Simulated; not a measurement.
# Phosphorus, beta-Sn type under PBEsol: from relaxation to bulk modulus

The plan for phosphorus in the beta-Sn type structure: relax it, solve it on a dense k-mesh, then scale the cell to 7 volumes from 88 to 112 % of the relaxed one and try a fit of the equation of state. Spin polarisation is left out. The k-meshes are 13×13×9 for the relaxation; 21×21×15 for the dense run; 14×14×11 for the volumes.

Method: DFT PBEsol, plane waves (420 eV) with PAW, scalar-relativistic; PAW files made under PBE, frozen cores solved again for the functional.

## (1) The structure to begin with

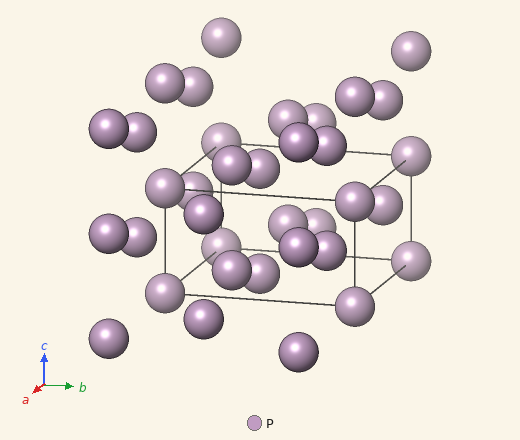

The structure, seen slightly off an axis (phosphorus pink). 2×1×2 conventional cells are drawn; the run uses a primitive one. Any atoms on the faces are drawn again on the opposite ones.

Coordinates:

```
P
1.0
    -2.44617    2.44617    1.33561
     2.44617   -2.44617    1.33561
     2.44617    2.44617   -1.33561
P
2
Direct
  0.00000 0.00000 0.00000
  0.75000 0.25000 0.50000
```

## (2) Relaxing cell and atoms

File input.yaml:

```yaml
crystal:
  lattice:
    - [-2.4461665399, 2.4461665399, 1.3356069308]
    - [2.4461665399, -2.4461665399, 1.3356069308]
    - [2.4461665399, 2.4461665399, -1.3356069308]
  atoms:
    - { symbol: P, position: [0.0, 0.0, 0.0] }
    - { symbol: P, position: [0.75, 0.25, 0.5] }
hamiltonian:
  xc: pbesol
  pseudopotentials:
    kind: paw
    paw:
      P: "pseudopotentials/P.paw"
basis:
  ecutwfc: 420
  fft_grid_basis: typed
kpoints:
  mp_grid: { grid: [13, 13, 9], shift: [0, 0, 0] }
magnetization:
  spin_polarized: false
scf:
  occupations: { method: fermi_dirac, width: 0.1 }
relax:
  max_steps: 60
  f_tol: 0.01
  cell: {}
```

What it wrote:

```text
Warning: <dir> the record states the generating functional pbe (its physics header spells it `PBE`), which answers neither for hamiltonian.xc's functional nor for the pbesol family's — results may be inconsistent (PPs are generated against a specific XC)
Warning: crystal.symmetry: narrowed to the stabiliser of the k-point mesh — unitary ops 16 → 4; excluded 12 operations that carry a point of the 13×13×9 mesh (shift [0, 0, 0]) off the mesh (the run samples exactly the mesh kpoints.mp_grid names, as under crystal.symmetry.detect: false, and its converged state has the mesh's symmetry, not the crystal's; ε∞, the Born charges and the force constants of a linear response (`dielectric:` by the response, `phonons.method: dfpt`) are averaged over those of the crystal's operations that the state keeps within a tolerance, where `mesh_tensors`, `unaveraged_element` or `gamma_mean_max_change_ev_ang2` stands beside them; a row that `dielectric.field_direction` solves alone is averaged likewise, with nothing beside; a Γ-centred mesh of equal divisions is mapped onto itself by every operation and keeps the whole group, as does a half-shifted one under kpoints.further_shifts: images)
Warning: RAYON_NUM_THREADS=2 ignored (pool sized by the plan → 2); use --threads N
Engine: dft, aarch64-unknown-linux-gnu
Pseudopotentials: kind: paw
Pseudopotential: P, paw, valence charge 5, recommended cutoff 420 eV (normal), <dir>
Functional definition: PBEsol
  exchange = pbesol_x
  correlation = pbesol_c
Crystal: 2 atoms, lattice volume = 31.968 Å³
Basis set: ecut = 420 eV, 617 PW (Γ), exchange–correlation on 50×50×50 points (8 copies of the dense FFT grid, shifted against one another)
Bands: 9, of which v1, the nominal top of the filled ones, is band 5 counted from 1 (4 counted from 0)
Symmetry: 4 space group operations
k-points: 413 of 1521
Non-local potential: P, projectors of the file, l = 0: 2, l = 1: 2, l = 2: 2
PAW form: soft (Blöchl's): semilocal exchange-correlation on the pseudo side does not see the compensation charge
PAW frozen core: P, regenerated for the run's functional, and the local potential with it (the file was generated under x = pbe(κ = 0.804, μ = 0.2195149727645171), c = pbe(β = 0.06672455060314922))
PAW one-centre angular grid: P, 110 points (default); XC on 64 Gauss nodes
Initial density: superposition of atomic densities (neutral atoms: chi_scale 0, normalization atom), corrected by the library's trained network
Initial wavefunctions: pseudopotential atomic-orbital guess
Functional: x = pbesol(κ = 0.804, μ = 0.12345679012345678), c = pbesol(β = 0.046)
SCF iter   1: F=—  HF=-1479.432703 eV  |F-HF|=—  |Δ(HF+E_count)|=         —  Δρ=2.13e-3  dr2=6.77e-4  ethr=1.77e-3  ⟨swp⟩=6.6  Hψ=31782  notcnv=0
preconditioner: auto → none  [metal: Δε(μ)=0.015 eV  Ē_g=10.338 eV  σ=0.100 eV  W_gap=0.04  n_scr=4 (ndim 8)  ℏωp=20.8 eV  f_vac=0.000  D(μ)=0.95/eV (n_scr^D=4)  sad-step TF]
SCF iter   2: F=—  HF=-1479.432471 eV  |F-HF|=—  |Δ(HF+E_count)|=   2.31e-4  Δρ=1.28e-3  dr2=2.67e-4  ethr=6.77e-6  ⟨swp⟩=2.0  Hψ=8748  notcnv=0
SCF iter   3: F=—  HF=-1479.432536 eV  |F-HF|=—  |Δ(HF+E_count)|=   6.45e-5  Δρ=1.20e-4  dr2=3.18e-6  ethr=2.67e-6  ⟨swp⟩=2.0  Hψ=5823  notcnv=0
SCF iter   4: F=—  HF=-1479.432535 eV  |F-HF|=—  |Δ(HF+E_count)|=   7.55e-7  Δρ=2.13e-5  dr2=1.27e-7  ethr=3.18e-8  ⟨swp⟩=2.4  Hψ=5935  notcnv=0
iter 5 did not close the SCF: its close was put off for the readings that it lacked (scf_convergence_deferred on its scf_iter line)
SCF iter   5: F=-1479.432535 eV  HF=-1479.432535 eV  |F-HF|=4.60e-8  |Δ(HF+E_count)|=  2.05e-11  Δρ=1.02e-5  dr2=6.11e-8  ethr=1.27e-9  ⟨swp⟩=2.1  Hψ=5544  notcnv=0
SCF iter   6: F=-1479.432535 eV  HF=-1479.432535 eV  |F-HF|=1.23e-9  |Δ(HF+E_count)|=   2.06e-8  Δρ=2.66e-6  dr2=2.22e-9  ethr=6.11e-10  ⟨swp⟩=2.7  Hψ=13467  notcnv=0
SCF 1 converged in 6 iterations: F = -1479.432535 eV  dr2 = 2.22e-9
relax step   1: F+E_penalty+E_count = -1479.43253488 eV  Δ(F+E_penalty+E_count) = +0.000e0 eV  max|allowed force component| = 7.778e-3 eV/Å  Δτ_max = 0.0000 Å  P = -8.416 GPa  Ω = 31.968 Å³  (6 SCF iters, dr2 threshold 1.00e-7 eV, accepted)
Crystal: 2 atoms, lattice volume = 29.564 Å³
Basis set: ecut = 420 eV, 565 PW (Γ), exchange–correlation on 50×50×50 points (8 copies of the dense FFT grid, shifted against one another)
Initial density: handed on by an earlier stage of this run
Initial wavefunctions: those handed on with the density
iter 1 solved again at ethr=2.55e-5 eV; its pass at ethr=3.10e-3 eV (dr2=2.55e-3 eV) is discarded
SCF iter   1: F=—  HF=-1479.516551 eV  |F-HF|=—  |Δ(HF+E_count)|=         —  Δρ=3.37e-3  dr2=2.64e-3  ethr=2.55e-5  ⟨swp⟩=1.4  Hψ=35778  notcnv=0
preconditioner: auto → none  [metal: Δε(μ)=0.002 eV  Ē_g=10.826 eV  σ=0.100 eV  W_gap=0.00  n_scr=4 (ndim 8)  ℏωp=21.6 eV  f_vac=0.000  D(μ)=0.85/eV (n_scr^D=4)]
SCF iter   2: F=—  HF=-1479.516041 eV  |F-HF|=—  |Δ(HF+E_count)|=   5.10e-4  Δρ=1.59e-3  dr2=5.49e-4  ethr=2.55e-5  ⟨swp⟩=1.0  Hψ=3719  notcnv=0
SCF iter   3: F=—  HF=-1479.515934 eV  |F-HF|=—  |Δ(HF+E_count)|=   1.06e-4  Δρ=7.59e-5  dr2=1.24e-6  ethr=5.49e-6  ⟨swp⟩=1.0  Hψ=3718  notcnv=0
SCF iter   4: F=—  HF=-1479.515936 eV  |F-HF|=—  |Δ(HF+E_count)|=   1.50e-6  Δρ=2.70e-5  dr2=2.99e-7  ethr=1.24e-8  ⟨swp⟩=2.0  Hψ=5831  notcnv=0
iter 5 did not close the SCF: its close was put off for the readings that it lacked (scf_convergence_deferred on its scf_iter line)
SCF iter   5: F=-1479.515936 eV  HF=-1479.515936 eV  |F-HF|=2.35e-9  |Δ(HF+E_count)|=   8.97e-8  Δρ=1.02e-5  dr2=1.15e-8  ethr=2.99e-9  ⟨swp⟩=2.3  Hψ=5271  notcnv=0
SCF iter   6: F=-1479.515936 eV  HF=-1479.515936 eV  |F-HF|=1.31e-10  |Δ(HF+E_count)|=   3.01e-9  Δρ=1.60e-6  dr2=4.22e-10  ethr=1.15e-10  ⟨swp⟩=1.8  Hψ=11280  notcnv=0
SCF 2 converged in 6 iterations: F = -1479.515936 eV  dr2 = 4.22e-10
relax step   2: F+E_penalty+E_count = -1479.51593566 eV  Δ(F+E_penalty+E_count) = -8.340e-2 eV  max|allowed force component| = 7.810e-3 eV/Å  Δτ_max = 0.0014 Å  P = -1.958 GPa  Ω = 29.564 Å³  energy of the carried Pulay correction = +5.318e-4 eV  (6 SCF iters, dr2 threshold 2.00e-7 eV, accepted)
Crystal: 2 atoms, lattice volume = 28.845 Å³
Basis set: ecut = 420 eV, 535 PW (Γ), exchange–correlation on 50×50×50 points (8 copies of the dense FFT grid, shifted against one another)
iter 1 solved again at ethr=2.98e-6 eV; its pass at ethr=3.10e-3 eV (dr2=2.98e-4 eV) is discarded
SCF iter   1: F=—  HF=-1479.521353 eV  |F-HF|=—  |Δ(HF+E_count)|=         —  Δρ=1.19e-3  dr2=3.05e-4  ethr=2.98e-6  ⟨swp⟩=2.0  Hψ=34683  notcnv=0
preconditioner: auto → none  [metal: Δε(μ)=0.010 eV  Ē_g=10.993 eV  σ=0.100 eV  W_gap=0.03  n_scr=4 (ndim 8)  ℏωp=21.9 eV  f_vac=0.000  D(μ)=0.82/eV (n_scr^D=4)]
SCF iter   2: F=—  HF=-1479.521293 eV  |F-HF|=—  |Δ(HF+E_count)|=   6.00e-5  Δρ=5.54e-4  dr2=6.09e-5  ethr=2.98e-6  ⟨swp⟩=1.0  Hψ=3723  notcnv=0
SCF iter   3: F=—  HF=-1479.521282 eV  |F-HF|=—  |Δ(HF+E_count)|=   1.09e-5  Δρ=3.45e-5  dr2=2.03e-7  ethr=6.09e-7  ⟨swp⟩=1.1  Hψ=3831  notcnv=0
iter 4 did not close the SCF: its close was put off for the readings that it lacked (scf_convergence_deferred on its scf_iter line)
SCF iter   4: F=-1479.521283 eV  HF=-1479.521283 eV  |F-HF|=2.10e-8  |Δ(HF+E_count)|=   6.20e-8  Δρ=8.18e-6  dr2=2.94e-8  ethr=2.03e-9  ⟨swp⟩=2.2  Hψ=5827  notcnv=0
iter 5 did not close the SCF: its close was put off for the readings that it lacked (scf_convergence_deferred on its scf_iter line)
SCF iter   5: F=-1479.521283 eV  HF=-1479.521283 eV  |F-HF|=1.84e-11  |Δ(HF+E_count)|=   9.18e-9  Δρ=2.90e-6  dr2=1.07e-9  ethr=2.94e-10  ⟨swp⟩=2.3  Hψ=5247  notcnv=0
SCF iter   6: F=-1479.521283 eV  HF=-1479.521283 eV  |F-HF|=1.36e-12  |Δ(HF+E_count)|=  1.14e-10  Δρ=1.75e-7  dr2=6.64e-12  ethr=1.07e-11  ⟨swp⟩=1.0  Hψ=10634  notcnv=0
SCF 3 converged in 6 iterations: F = -1479.521283 eV  dr2 = 6.64e-12
relax step   3: F+E_penalty+E_count = -1479.52128252 eV  Δ(F+E_penalty+E_count) = -5.347e-3 eV  max|allowed force component| = 3.554e-2 eV/Å  Δτ_max = 0.0008 Å  P = +0.484 GPa  Ω = 28.845 Å³  energy of the carried Pulay correction = +7.008e-4 eV  (6 SCF iters, dr2 threshold 2.00e-7 eV, accepted)
[... from here on, the SCF cycles and remarks between the steps are left out ...]
relax step   4: F+E_penalty+E_count = -1479.52225554 eV  Δ(F+E_penalty+E_count) = -9.730e-4 eV  max|allowed force component| = 3.906e-2 eV/Å  Δτ_max = 0.0022 Å  P = +0.312 GPa  Ω = 28.888 Å³  energy of the carried Pulay correction = +6.920e-4 eV  (6 SCF iters, dr2 threshold 2.00e-7 eV, accepted)
relax step   5: F+E_penalty+E_count = -1479.52894005 eV  Δ(F+E_penalty+E_count) = -6.685e-3 eV  max|allowed force component| = 5.980e-2 eV/Å  Δτ_max = 0.0154 Å  P = +0.253 GPa  Ω = 28.934 Å³  energy of the carried Pulay correction = +6.852e-4 eV  (6 SCF iters, dr2 threshold 2.00e-7 eV, accepted)
relax step   6: F+E_penalty+E_count = -1479.58808604 eV  Δ(F+E_penalty+E_count) = -5.915e-2 eV  max|allowed force component| = 2.112e-1 eV/Å  Δτ_max = 0.0357 Å  P = +0.393 GPa  Ω = 29.070 Å³  energy of the carried Pulay correction = +6.686e-4 eV  (6 SCF iters, dr2 threshold 2.00e-7 eV, accepted)
relax step   7: F+E_penalty+E_count = -1479.67092386 eV  Δ(F+E_penalty+E_count) = -8.284e-2 eV  max|allowed force component| = 2.651e-1 eV/Å  Δτ_max = 0.0462 Å  P = +2.814 GPa  Ω = 29.028 Å³  energy of the carried Pulay correction = +6.910e-4 eV  (6 SCF iters, dr2 threshold 2.00e-7 eV, accepted)
relax step   8: F+E_penalty+E_count = -1479.76670777 eV  Δ(F+E_penalty+E_count) = -9.578e-2 eV  max|allowed force component| = 1.289e-1 eV/Å  Δτ_max = 0.0442 Å  P = +1.955 GPa  Ω = 29.902 Å³  energy of the carried Pulay correction = +4.900e-4 eV  (6 SCF iters, dr2 threshold 2.00e-7 eV, accepted)
relax step   9: F+E_penalty+E_count = -1479.80360294 eV  Δ(F+E_penalty+E_count) = -3.690e-2 eV  max|allowed force component| = 2.591e-1 eV/Å  Δτ_max = 0.0383 Å  P = +0.986 GPa  Ω = 31.141 Å³  energy of the carried Pulay correction = +2.103e-4 eV  (6 SCF iters, dr2 threshold 2.00e-7 eV, accepted)
relax step  10: F+E_penalty+E_count = -1479.82688905 eV  Δ(F+E_penalty+E_count) = -2.329e-2 eV  max|allowed force component| = 1.278e-2 eV/Å  Δτ_max = 0.0062 Å  P = -0.110 GPa  Ω = 31.814 Å³  energy of the carried Pulay correction = +6.508e-5 eV  (6 SCF iters, dr2 threshold 2.00e-7 eV, accepted)
relax step  11: F+E_penalty+E_count = -1479.82177181 eV  Δ(F+E_penalty+E_count) = +5.117e-3 eV  max|allowed force component| = 1.479e-1 eV/Å  Δτ_max = 0.0145 Å  P = -1.720 GPa  Ω = 31.918 Å³  energy of the carried Pulay correction = +3.680e-5 eV  (6 SCF iters, dr2 threshold 2.00e-7 eV, rejected (line search))
relax step  12: F+E_penalty+E_count = -1479.82728197 eV  Δ(F+E_penalty+E_count) = -3.929e-4 eV  max|allowed force component| = 1.827e-3 eV/Å  Δτ_max = 0.0039 Å  P = +0.061 GPa  Ω = 31.641 Å³  energy of the carried Pulay correction = +1.006e-4 eV  (6 SCF iters, accepted)
relax step  13: F+E_penalty+E_count = -1479.82729425 eV  Δ(F+E_penalty+E_count) = -1.227e-5 eV  max|allowed force component| = 1.041e-3 eV/Å  Δτ_max = 0.0005 Å  P = -0.056 GPa  Ω = 31.657 Å³  energy of the carried Pulay correction = +9.654e-5 eV  (6 SCF iters, dr2 threshold 4.59e-8 eV, accepted)
relax step  14: F+E_penalty+E_count = -1479.82730245 eV  Δ(F+E_penalty+E_count) = -8.204e-6 eV  max|allowed force component| = 4.027e-5 eV/Å  Δτ_max = 0.0001 Å  P = +0.007 GPa  Ω = 31.640 Å³  energy of the carried Pulay correction = +1.003e-4 eV  (6 SCF iters, dr2 threshold 1.97e-8 eV, accepted)
relax step  15: F+E_penalty+E_count = -1479.83624242 eV  Δ(F+E_penalty+E_count) = -8.940e-3 eV  max|allowed force component| = 6.361e-4 eV/Å  Δτ_max = 0.0000 Å  P = +0.389 GPa  Ω = 31.640 Å³  stress off target by 8.75e-1 GPa  SCF on the basis re-selected at this cell (its energy is not comparable with the rows above)  (6 SCF iters)
relax step  16: F+E_penalty+E_count = -1479.83687504 eV  Δ(F+E_penalty+E_count) = -6.326e-4 eV  max|allowed force component| = 1.036e-3 eV/Å  Δτ_max = 0.0021 Å  P = -0.008 GPa  Ω = 31.835 Å³  energy of the carried Pulay correction = -4.468e-5 eV  (6 SCF iters, dr2 threshold 2.00e-7 eV, accepted)
relax step  17: F+E_penalty+E_count = -1479.83690606 eV  Δ(F+E_penalty+E_count) = -3.102e-5 eV  max|allowed force component| = 4.005e-4 eV/Å  Δτ_max = 0.0001 Å  P = -0.000 GPa  Ω = 31.829 Å³  energy of the carried Pulay correction = -4.365e-5 eV  (6 SCF iters, dr2 threshold 5.44e-8 eV, accepted)
iter 1 solved again at ethr=3.52e-7 eV; its pass at ethr=3.10e-3 eV (dr2=3.52e-5 eV) is discarded
SCF iter   1: F=—  HF=-1479.836960 eV  |F-HF|=—  |Δ(HF+E_count)|=         —  Δρ=1.06e-5  dr2=3.01e-9  ethr=3.52e-7  ⟨swp⟩=3.2  Hψ=42913  notcnv=0
eigensolver tolerance schedule: the retry pair's looser diagonalisation over-reported the residual by 11693.71 of it (diagonalisation noise at an unbounded share of the residual, at the tolerance the schedule requests for it); recorded, not acted on — ethr = c·dr2/N_el stays at c = 1.0e-1
SCF iter   2: F=—  HF=-1479.836958 eV  |F-HF|=—  |Δ(HF+E_count)|=   2.41e-6  Δρ=5.36e-6  dr2=7.89e-10  ethr=3.01e-11  ⟨swp⟩=3.2  Hψ=7450  notcnv=0
SCF iter   3: F=—  HF=-1479.836958 eV  |F-HF|=—  |Δ(HF+E_count)|=   5.24e-9  Δρ=4.68e-7  dr2=1.08e-10  ethr=7.89e-12  ⟨swp⟩=2.6  Hψ=5905  notcnv=0
iter 4 did not close the SCF: its close was put off for the readings that it lacked (scf_convergence_deferred on its scf_iter line)
SCF iter   4: F=-1479.836958 eV  HF=-1479.836958 eV  |F-HF|=9.09e-13  |Δ(HF+E_count)|=  3.52e-11  Δρ=1.13e-7  dr2=2.69e-12  ethr=1.08e-12  ⟨swp⟩=2.4  Hψ=5484  notcnv=0
iter 5 did not close the SCF: its close was put off for the readings that it lacked (scf_convergence_deferred on its scf_iter line)
SCF iter   5: F=-1479.836958 eV  HF=-1479.836958 eV  |F-HF|=4.55e-13  |Δ(HF+E_count)|=  1.14e-12  Δρ=4.90e-8  dr2=4.81e-13  ethr=1.00e-12  ⟨swp⟩=1.2  Hψ=3792  notcnv=0
iter 6 did not close the SCF: its close was put off for the readings that it lacked (scf_convergence_deferred on its scf_iter line)
SCF iter   6: F=-1479.836958 eV  HF=-1479.836958 eV  |F-HF|=2.27e-13  |Δ(HF+E_count)|=  6.82e-13  Δρ=2.48e-9  dr2=1.00e-15  ethr=1.00e-12  ⟨swp⟩=1.1  Hψ=3772  notcnv=0
iter 7 did not close the SCF: its close was put off for the readings that it lacked (scf_convergence_deferred on its scf_iter line)
SCF iter   7: F=-1479.836958 eV  HF=-1479.836958 eV  |F-HF|=6.82e-13  |Δ(HF+E_count)|=  6.82e-13  Δρ=8.57e-10  dr2=1.52e-16  ethr=1.00e-12  ⟨swp⟩=1.1  Hψ=3755  notcnv=0
SCF iter   8: F=-1479.836958 eV  HF=-1479.836958 eV  |F-HF|=4.55e-13  |Δ(HF+E_count)|=  2.27e-13  Δρ=2.74e-10  dr2=3.07e-17  ethr=1.00e-12  ⟨swp⟩=2.6  Hψ=11479  notcnv=0
SCF 18 converged in 8 iterations: F = -1479.836958 eV  dr2 = 3.07e-17
relax step  18: F+E_penalty+E_count = -1479.83695791 eV  Δ(F+E_penalty+E_count) = -5.185e-5 eV  max|allowed force component| = 3.768e-4 eV/Å  Δτ_max = 0.0000 Å  P = +0.003 GPa  Ω = 31.829 Å³  stress off target by 9.08e-3 GPa  SCF on the basis re-selected at this cell (its energy is not comparable with the rows above)  (8 SCF iters)
basis re-selected at this cell: Δ(F+E_penalty+E_count) = -5.185e-5 eV, ΔP = +0.004 GPa vs the last step (what re-selecting the basis moved, of the pressure what is left beyond the Pulay correction that the steps carried, after the strain that the cell walked since its last selection, with what the two solves' SCF thresholds leave and, on support functions, any second-order correction that the steps lacked; it is no measure of the basis error at this ecutwfc). This SCF's stress stands 9.08e-3 GPa from its target on what of the cell is left free (relax.cell.stress_tol is 5.00e-2 GPa) and its largest allowed force component is 3.77e-4 eV/Å (relax.f_tol is 1.00e-2 eV/Å): within both
SCF converged after 8 iterations
Free energy (F): -1479.836958 eV
Harris-Foulkes:  -1479.836958 eV  (|F-HF|=4.55e-13)
Internal energy: -1479.818079 eV  (E = F + TS)
E sigma→0 (E₀):  -1479.827519 eV
Entropy (-TS):   -0.018879 eV (-9.439 meV/atom)
Fermi energy:    9.678353 eV
--- Per-component energies (eV) ---
  E_band       = 30.979046
  E_kinetic    = 140.578858
  E_local      = -72.467699  (includes V_loc(G=0)·N_el)
  E_nonlocal   = 67.887280
  E_hartree    = 16.032248
  E_xc         = -122.311388
  E_vxc        = -121.866011  (∫ρ·V_xc dr)
  E_paw        = -1108.129036  (= ΣΔE_a)
  E_vpaw       = -15.217885  (= ΣTr[D̂ρ^β])
  E_aug_tail   = 0.000006  (compensation charges beyond the density's cutoff)
  E_ewald      = -401.500542
  E_core_change = 0.092192  (= ΣΔE_core)
  E_smearing   = -0.018879  (= −TS)
  E_closure    = 0.000000  (closes the sum)
  Σ components = -1479.836958   (vs F -1479.836958, Δ=0.00e0)
--- Forces (eV/Å), atoms counted from 1 ---
  atom   1  P     -0.00037681     0.00037681     0.00000000
  atom   2  P      0.00037681    -0.00037681     0.00000000
  max |Σ_I F_I| component: 0.00e0 eV/Å
--- Stress (GPa, compression-positive) ---
        0.005035      -0.000489       0.004584
       -0.000489       0.005035       0.004584
        0.004584       0.004584      -0.000181
  P = ⅓ Tr σ = 0.0033 GPa (0.033 kbar)
--- Relaxed structure (16 steps of the walk, 15 accepted, 2 SCFs on fresh bases) ---
  F+E_penalty+E_count = -1479.83695791 eV   max|allowed force component| = 3.768e-4 eV/Å   (the final SCF, on the basis selected at the relaxed cell)
  cell:  # Å, volume = 31.8285 Å³
    - [-2.425085693390489, 2.770001581072453, 1.2669939697297443]
    - [2.770001581072453, -2.425085693390489, 1.2669939697297443]
    - [2.331322888167974, 2.331322888167974, -0.6352798897330529]
  atoms:
    - { symbol: P, position: [-0.02472992797056933, 0.024729927970569318, -6.548251386191857e-18] }
    - { symbol: P, position: [0.7747299279705694, 0.22527007202943067, 0.5000000000000001] }
```

Wall time 69 s (2 threads of Arm Neoverse V1, shared host); peak memory 0.42 GiB.

Relaxation path:

```tsv
step	energy change (meV/atom)	largest force (eV/Å)	pressure (GPa)	volume (Å³/atom)	accepted
1	0.00	0.0078	-8.42	15.984	yes
2	-41.70	0.0078	-1.96	14.782	yes
3	-44.37	0.0355	0.48	14.423	yes
4	-44.86	0.0391	0.31	14.444	yes
5	-48.20	0.0598	0.25	14.467	yes
6	-77.78	0.2112	0.39	14.535	yes
7	-119.19	0.2651	2.81	14.514	yes
8	-167.09	0.1289	1.95	14.951	yes
9	-185.53	0.2591	0.99	15.570	yes
10	-197.18	0.0128	-0.11	15.907	yes
11	-194.62	0.1479	-1.72	15.959	no
12	-197.37	0.0018	0.06	15.820	yes
13	-197.38	0.0010	-0.06	15.829	yes
14	-197.38	0.0000	0.01	15.820	yes
15	-201.85	0.0006	0.39	15.820	yes
16	-202.17	0.0010	-0.01	15.918	yes
17	-202.19	0.0004	0.00	15.914	yes
18	-202.21	0.0004	0.00	15.914	yes
```

Steps that repeat a cell are solved on a basis chosen anew, so their changes of energy are no gain of the relaxation.

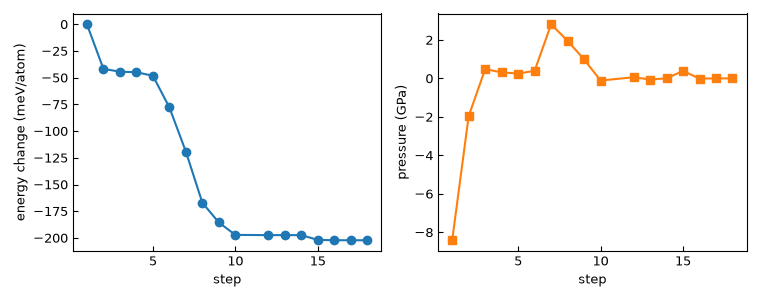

Energy and pressure over the accepted steps.

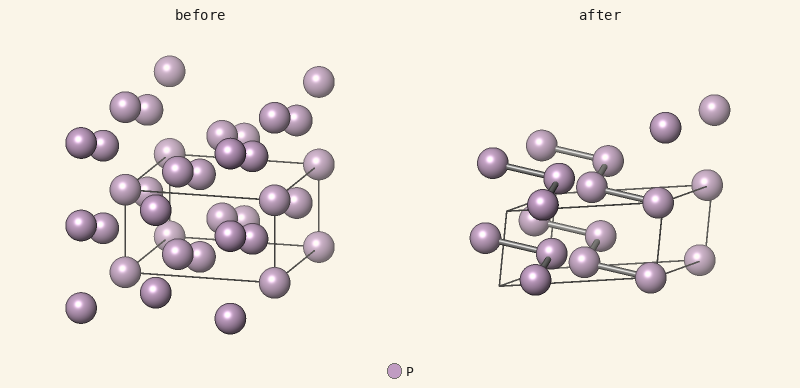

Start and end of the relaxation side by side. The cells drawn are those of the first picture.

The cell of the run, before and after:

|  | before | after | change |
| --- | --- | --- | --- |
| a (Å) | 3.708 | 3.893 | +5.0 % |
| b (Å) | 3.708 | 3.893 | +5.0 % |
| c (Å) | 3.708 | 3.358 | -9.5 % |
| α (°) | 97.45 | 90.00 | -7.6 % |
| β (°) | 97.45 | 90.00 | -7.6 % |
| γ (°) | 137.78 | 141.29 | +2.6 % |
| volume (Å³/atom) | 15.984 | 15.914 | -0.4 % |
| shortest distance (Å) | 2.536 | 2.234 | -11.9 % |
| space group (spins left aside) | I4_1/amd | Cmcm | changed |

(Part 1 of 2 ends here.)
